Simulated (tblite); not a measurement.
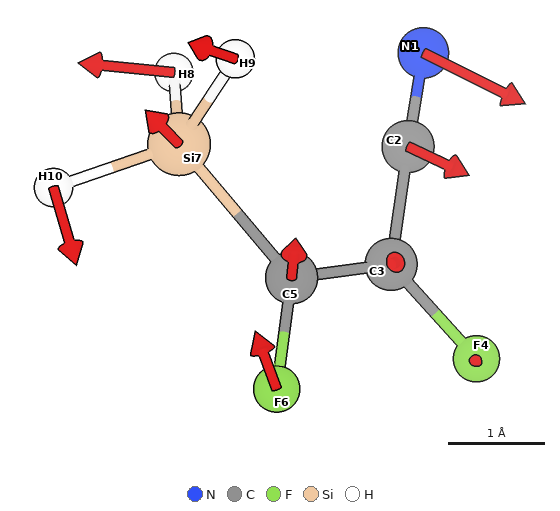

A relaxation of C3H3F2NSi. The starting structure is drawn; red arrows show the displacements, magnified 5 times. The two geometries are superimposed by the best rigid fit.

A ball-and-stick model, seen at a tilt.

Computed with GFN2-xTB geometry optimisation, gas phase in tblite 0.8.0. 

### Describe the change and its energy.

The largest move after the best rigid fit is that of N1, 0.25 Å. Largest moves by element: N 0.25 Å, H 0.22 Å, C 0.15 Å, F 0.14 Å, Si 0.12 Å. Some distances before and after: C5–Si7 1.846 → 1.907 Å, C2–C3 1.454 → 1.414 Å, Si7–H8 1.480 → 1.458 Å, N1–C2 1.167 → 1.146 Å. Bond angles that change, for instance: C3–C5–Si7 118.5° → 126.0°, C5–Si7–H10 111.7° → 104.3°, F6–C5–Si7 122.6° → 115.4°. Over 36 geometry steps the energy falls by 0.209 eV.

Cost: the GFN2-xTB geometry optimisation behind this (10 atoms in its input) took 0.27 s on one thread of Intel Xeon at 2.7 GHz, with a peak memory of 0.18 GiB. The host was shared with other jobs, which can slow a run.
